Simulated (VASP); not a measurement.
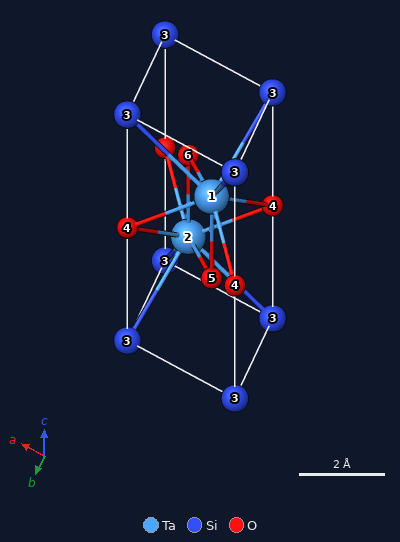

**Figure 1.** The structure as given in the input (ball-and-stick view of the cell of the calculation, seen at an oblique angle; atoms are numbered from 1 in the order of the input).

## Single-point calculation of Ta$_{2}$SiO$_{3}$ (part 1 of 2)

Ta$_{2}$SiO$_{3}$ (P-3m1, 6 atoms in the cell), computed with Kohn-Sham DFT of a periodic cell, r2SCAN, VASP PAW PBE potentials, recommended, no spin polarisation (VASP 6.6.1).

The structure was built on a prototype by a generator; it need not be a known phase.

INCAR:
```
SYSTEM = Ta2SiO3
ALGO = Normal
EDIFF = 1E-6
ENCUT = 520
ISIF = 2
ISMEAR = 0
KPAR = 4
LASPH = .TRUE.
LCHARG = .FALSE.
LMIXTAU = .TRUE.
LREAL = .FALSE.
LWAVE = .FALSE.
METAGGA = R2SCAN
NELM = 150
PREC = Accurate
SIGMA = 0.1
```

KPOINTS:
```
k-points
0
G
  10 10 6
  0 0 0
```

POSCAR:
```
Ta2SiO3                                 
1.0
    3.5750187972      0.0000000000      0.0000000000
   -1.7875093986      3.0960570986      0.0000000000
    0.0000000000     -0.0000000000      6.4115042251
  Ta              Si              O             
     2     1     3
Direct
     0.3333333300000021    0.6666666699999979    0.6904083254776250
     0.6666666699999979    0.3333333300000021    0.3095916745223751
     0.0000000000000000    0.0000000000000000    1.0000000000000000
     0.0000000000000000    1.0000000000000000    0.5000000000000000
     0.3333333300000021    0.6666666699999979    0.3292632557400602
     0.6666666699999979    0.3333333300000021    0.6707367442599398
```

Hardware: 4 threads of Intel Xeon (Sapphire Rapids), 288 GiB of memory available, shared host.

Command:
```bash
cat potpaw_PBE.64/Ta_pv/POTCAR potpaw_PBE.64/Si/POTCAR potpaw_PBE.64/O/POTCAR > POTCAR
mpirun -np 4 vasp_std > vasp.out
```

OSZICAR:
```
N       E                     dE             d eps       ncg     rms          rms(c)
DAV:   1     0.311997241658E+03    0.31200E+03   -0.25605E+04  3760   0.175E+03
DAV:   2    -0.128141801055E+03   -0.44014E+03   -0.43299E+03  4500   0.469E+02
DAV:   3    -0.154615143930E+03   -0.26473E+02   -0.26271E+02  4498   0.111E+02
DAV:   4    -0.155089026716E+03   -0.47388E+00   -0.46780E+00  4878   0.146E+01
DAV:   5    -0.155094131898E+03   -0.51052E-02   -0.51002E-02  4798   0.145E+00    0.329E+01
DAV:   6    -0.137780490809E+03    0.17314E+02   -0.51422E+01  5048   0.462E+01    0.132E+01
DAV:   7    -0.132650942391E+03    0.51295E+01   -0.51225E+00  4258   0.127E+01    0.647E+00
DAV:   8    -0.132924172322E+03   -0.27323E+00   -0.17250E+00  4412   0.964E+00    0.180E+00
DAV:   9    -0.132841772810E+03    0.82400E-01   -0.86607E-01  4044   0.714E+00    0.344E-01
DAV:  10    -0.133070694405E+03   -0.22892E+00   -0.16762E-01  4380   0.370E+00    0.303E-01
DAV:  11    -0.133079084525E+03   -0.83901E-02   -0.13630E-02  4566   0.943E-01    0.160E-01
DAV:  12    -0.133077092586E+03    0.19919E-02   -0.73895E-03  4012   0.793E-01    0.644E-02
DAV:  13    -0.133079985856E+03   -0.28933E-02   -0.84220E-04  4414   0.262E-01    0.351E-02
DAV:  14    -0.133081562799E+03   -0.15769E-02   -0.11996E-03  4130   0.280E-01    0.283E-02
DAV:  15    -0.133081531383E+03    0.31415E-04   -0.15168E-04  4162   0.118E-01    0.108E-02
DAV:  16    -0.133081551139E+03   -0.19755E-04   -0.29718E-05  4742   0.389E-02    0.625E-03
DAV:  17    -0.133081545920E+03    0.52184E-05   -0.60058E-06  3876   0.174E-02    0.142E-03
DAV:  18    -0.133081556118E+03   -0.10197E-04   -0.17264E-06  2406   0.143E-02    0.127E-03
DAV:  19    -0.133081552399E+03    0.37185E-05   -0.46594E-07  2246   0.670E-03    0.640E-04
DAV:  20    -0.133081554659E+03   -0.22600E-05   -0.16391E-07  2218   0.343E-03    0.231E-04
DAV:  21    -0.133081554398E+03    0.26089E-06   -0.40082E-08  2198   0.189E-03
   1 F= -.13308155E+03 E0= -.13308030E+03  d E =-.250320E-02
```

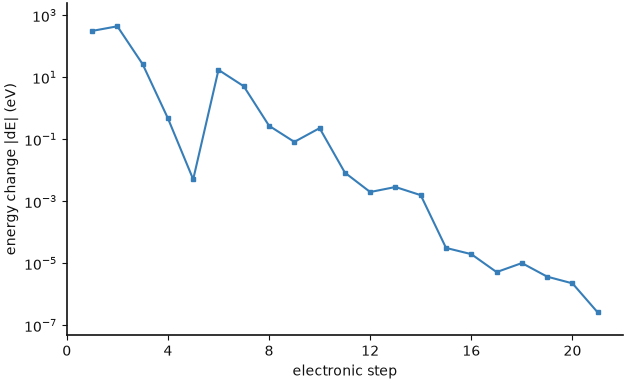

**Figure 2.** Convergence of the self-consistent field: energy change |dE| against the electronic step. It takes 21 electronic steps. The density is held fixed in the first few steps, and dE rises again when its update begins.

Parts of OUTCAR:
```
SYSTEM = Ta2SiO3
   EDIFF = 1E-6
   ENCUT = 520
   ISIF = 2
   ISMEAR = 0
   LASPH = .TRUE.
   LREAL = .FALSE.
   METAGGA = R2SCAN
   NELM = 150
   PREC = Accurate

 ion  position               nearest neighbor table
   1  0.333  0.667  0.690-   6 2.07   6 2.07   6 2.07   5 2.32   4 2.40   4 2.40   4 2.40   3 2.86
                             3 2.86   3 2.86   2 3.20   2 3.20   2 3.20
   2  0.667  0.333  0.310-   5 2.07   5 2.07   5 2.07   6 2.32   4 2.40   4 2.40   4 2.40   3 2.86
                             3 2.86   3 2.86   1 3.20   1 3.20   1 3.20
   3  0.000  0.000  0.000-   1 2.86   2 2.86   2 2.86   1 2.86   2 2.86   1 2.86
   4  0.000  0.000  0.500-   1 2.40   2 2.40   2 2.40   1 2.40   2 2.40   1 2.40
   5  0.333  0.667  0.329-   2 2.07   2 2.07   2 2.07   1 2.32
   6  0.667  0.333  0.671-   1 2.07   1 2.07   1 2.07   2 2.32

  LATTYP: Found a hexagonal cell.
 ALAT       =     3.5750187972
 C/A-ratio  =     1.7934183256

  Lattice vectors:

 A1 = (   3.5750187972,   0.0000000000,   0.0000000000)
 A2 = (  -1.7875093986,   3.0960570986,   0.0000000000)
 A3 = (   0.0000000000,   0.0000000000,   6.4115042251)

Analysis of symmetry for initial positions (statically):
=====================================================================
 Subroutine PRICEL returns:
 Original cell was already a primitive cell.

 Routine SETGRP: Setting up the symmetry group for a
 hexagonal supercell.

 Subroutine GETGRP returns: Found 12 space group operations
 (whereof 12 operations were pure point group operations)
 out of a pool of 24 trial point group operations.

The static configuration has the point symmetry D_3d.

Analysis of symmetry for dynamics (positions and initial velocities):
=====================================================================
 Subroutine PRICEL returns:
 Original cell was already a primitive cell.

 Routine SETGRP: Setting up the symmetry group for a
 hexagonal supercell.

 Subroutine GETGRP returns: Found 12 space group operations
 (whereof 12 operations were pure point group operations)
 out of a pool of 24 trial point group operations.

The dynamic configuration has the point symmetry D_3d.

 Subroutine INISYM returns: Found 12 space group operations
 (whereof 12 operations are pure point group operations),
 and found     1 'primitive' translations

----------------------------------------------------------------------------------------

                                     Primitive cell

  volume of cell :      70.9655

  direct lattice vectors                    reciprocal lattice vectors
     3.575018797  0.000000000  0.000000000     0.279718809  0.161495730  0.000000000
    -1.787509399  3.096057099  0.000000000     0.000000000  0.322991459  0.000000000
     0.000000000  0.000000000  6.411504225     0.000000000  0.000000000  0.155969639

  length of vectors
     3.575018797  3.575018798  6.411504225     0.322991459  0.322991459  0.155969639

  position of ions in fractional coordinates (direct lattice)
     0.333333330  0.666666670  0.690408325
     0.666666670  0.333333330  0.309591675
     0.000000000  0.000000000  0.000000000
     0.000000000  0.000000000  0.500000000
     0.333333330  0.666666670  0.329263256
     0.666666670  0.333333330  0.670736744

  ion indices of the primitive-cell ions
   primitive index   ion index
                 1           1
                 2           2
                 3           3
                 4           4
                 5           5
                 6           6

----------------------------------------------------------------------------------------

 KPOINTS: k-points

Automatic generation of k-mesh.
 Grid dimensions read from file:
 generate k-points for:   10   10    6

 Generating k-lattice:

  Cartesian coordinates                     Fractional coordinates (reciprocal lattice)
     0.027971881  0.016149573  0.000000000     0.100000000  0.000000000  0.000000000
     0.000000000  0.032299146  0.000000000     0.000000000  0.100000000  0.000000000
     0.000000000  0.000000000  0.025994940     0.000000000  0.000000000  0.166666667

  Length of vectors
     0.032299146  0.032299146  0.025994940

  Shift w.r.t. Gamma in fractional coordinates (k-lattice)
     0.000000000  0.000000000  0.000000000

 Subroutine IBZKPT returns following result:
 ===========================================

 Found     72 irreducible k-points:

 Following reciprocal coordinates:
            Coordinates               Weight
  0.000000  0.000000  0.000000      1.000000
  0.100000  0.000000  0.000000      6.000000
  0.200000  0.000000  0.000000      6.000000
  0.300000  0.000000  0.000000      6.000000
  0.400000  0.000000  0.000000      6.000000
  0.500000  0.000000  0.000000      3.000000
  0.100000  0.100000  0.000000      6.000000
  0.200000  0.100000  0.000000     12.000000
  0.300000  0.100000  0.000000     12.000000
  0.400000  0.100000  0.000000     12.000000
  0.200000  0.200000  0.000000      6.000000
  0.300000  0.200000  0.000000     12.000000
  0.400000  0.200000  0.000000      6.000000
  0.300000  0.300000  0.000000      6.000000
  0.000000  0.000000  0.166667      2.000000
  0.100000  0.000000  0.166667      6.000000
  0.000000  0.100000  0.166667      6.000000
  0.200000  0.000000  0.166667      6.000000
  0.000000  0.200000  0.166667      6.000000
  0.300000  0.000000  0.166667      6.000000
  0.000000  0.300000  0.166667      6.000000
  0.400000  0.000000  0.166667      6.000000
  0.000000  0.400000  0.166667      6.000000
  0.500000  0.000000  0.166667      6.000000
 [... further k-points ...]
   k-points           NKPTS =     72   k-points in BZ     NKDIM =     72   number of bands    NBANDS=     26
   number of dos      NEDOS =    301   number of ions     NIONS =      6
   total plane-waves  NPLWV =  37632
   dimension x,y,z NGX =    28 NGY =   28 NGZ =   48
   dimension x,y,z NGXF=    56 NGYF=   56 NGZF=   96
   ions per type =               2   1   3
   NGX,Y,Z   is equivalent  to a cutoff of  13.02, 13.02, 12.45 a.u.
   NGXF,Y,Z  is equivalent  to a cutoff of  26.04, 26.04, 24.89 a.u.
 SYSTEM =  Ta2SiO3
   PREC   = accura    normal or accurate (medium, high low for compatibility)
   ISTART =      0    job   : 0-new  1-cont  2-samecut
   ICHARG =      2    charge: 1-file 2-atom 10-const
   ISPIN  =      1    spin polarized calculation?
   LNONCOLLINEAR =      F non collinear calculations
   LSORBIT =      F    spin-orbit coupling
   LASPH  =      T    aspherical Exc in radial PAW
   ENCUT  =  520.0 eV  38.22 Ry    6.18 a.u.   6.65  6.65 11.92*2*pi/ulx,y,z
   NELM   =    150;   NELMIN=  2; NELMDL= -5     # of ELM steps
   EDIFF  = 0.1E-05   stopping-criterion for ELM
   LREAL  =      F    real-space projection
   EDIFFG = 0.1E-04   stopping-criterion for IOM
   NSW    =      0    number of steps for IOM
   IBRION =     -1    ionic relax: 0-MD 1-quasi-New 2-CG
   NFREE  =      0    steps in history (QN), initial steepest desc. (CG)
   ISIF   =      2    stress and relaxation
   ISYM   =      2    0-nonsym 1-usesym 2-fastsym
   POTIM  = 0.5000    time-step for ionic-motion
   TEBEG  =    0.0;   TEEND  =   0.0 temperature during run
   PSTRESS=    0.0 pullay stress
   NELECT =      44.0000    total number of electrons
   NUPDOWN=      -1.0000    fix difference up-down
   EMIN   =  10.00;   EMAX   =-10.00  energy-range for DOS
   EFERMI =   0.00;   METHOD = LEGACY
   ISMEAR =     0;   SIGMA  =   0.10  broadening in eV -4-tet -1-fermi 0-gaus
   EFERMI_NEDOS =   21; number of points for ismear=-14 and -15
   IALGO  =     38    algorithm
   IMIX   =      4    mixing-type and parameters
     AMIX     =   0.40;   BMIX     =  1.00
     AMIX_MAG =   1.60;   BMIX_MAG =  1.00
  volume/ion in A,a.u.               =      11.83        79.82
  Fermi-wavevector in a.u.,A,eV,Ry     =   1.395972  2.638004 26.514181  1.948737
  Thomas-Fermi vector in A             =   2.519372
   LORBIT       =      0    0 simple, 1 ext, 2 COOP (PROOUT), +10 PAW based schemes
   METAGGA = R2SCAN    functional components
   LHFCALC =     F    Hartree Fock is set to
   AEXX    =    0.0000 exact exchange contribution
   IVDW    =     0    specifies the selected vdW correction
   LEPSILON=     F    determine dielectric tensor
   LRPA    =     F    only Hartree local field effects (RPA)
 non-spin polarized calculation
 Gauss-broadening in eV      SIGMA  =   0.10
  energy-cutoff  :      520.00
  volume of cell :       70.97
 maximum number of plane-waves:      1944
```

Timing: the r2SCAN single point behind this (6 atoms in its input) took 3.2 min on 4 MPI ranks of Intel Xeon Platinum 8488C (Sapphire Rapids). The machine was shared with other jobs.
